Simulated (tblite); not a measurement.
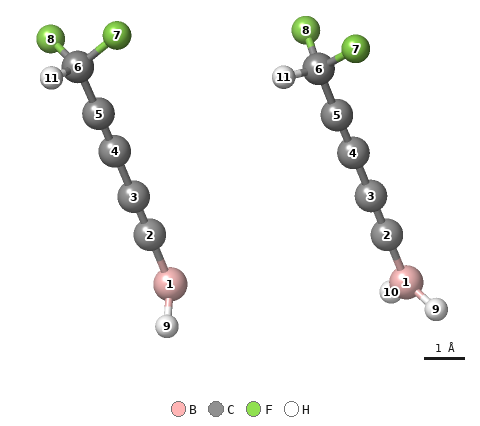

Two geometries of C$_{5}$H$_{3}$BF$_{2}$, drawn at one scale. One is the start of a relaxation, the other its converged end. The picture is a ball-and-stick view, seen from a free direction.

Method: tblite 0.8.0, GFN2-xTB geometry optimisation, gas phase. 

Which of the two is the end point?

Answer. The right one is the relaxed one. After 84 geometry steps the energy has fallen by 7.78 kcal/mol. The atom that moves furthest after the best rigid fit is H9 (0.87 Å). By element the largest moves are H 0.87 Å, F 0.45 Å, B 0.12 Å, C 0.08 Å. Among the contacts that change: C3–C4 1.431 → 1.351 Å, B1–C2 1.560 → 1.489 Å, C5–C6 1.478 → 1.448 Å, C2–C3 1.199 → 1.220 Å. Bond angles that change, for instance: C5–C6–F8 106.5° → 111.7°, H9–B1–H10 117.0° → 121.4°, C2–B1–H9 122.6° → 119.2°. The run took 0.68 s on 1 thread of Arm Neoverse N1, on a shared host.
